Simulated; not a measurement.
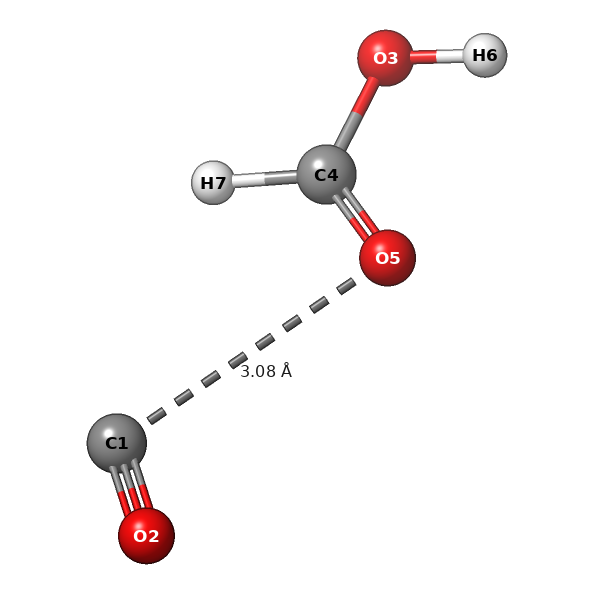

Two molecules or ions; the broken line marks their closest contact (measured against van der Waals radii). The geometry was computed by an optimisation with PBE0-D4/def2-TZVP. Program: an electronic-structure code.

### Which two species are they?

CO and CH2O2 (`O=CO.[C-]#[O+]`).

Give the counterpoise-corrected interaction energy (kcal/mol, monomers kept as in the pair) with CCSD(T)/CBS (MP2 limit from def2-TZVPPD and def2-QZVPPD plus CCSD(T) − MP2); PBE-D4/def2-TZVPPD; ωB97M-V/def2-SVP; ωB97X-V/def2-TZVPPD; PBE0-D4/def2-SVP.

| level | interaction energy (kcal/mol) |
| --- | --- |
| CCSD(T)/CBS (MP2 limit from def2-TZVPPD and def2-QZVPPD plus CCSD(T) − MP2) | −1.4 |
| PBE-D4/def2-TZVPPD | −1.7 |
| ωB97M-V/def2-SVP | −1.5 |
| ωB97X-V/def2-TZVPPD | −1.5 |
| PBE0-D4/def2-SVP | −1.6 |

Run times: 12 of the runs behind this (inputs of 2 to 7 atoms) took 0.35 to 4.8 s of wall time each (median 1.4 s), on 4 threads of Arm Neoverse V1. The hosts were shared, and the program was a development build.
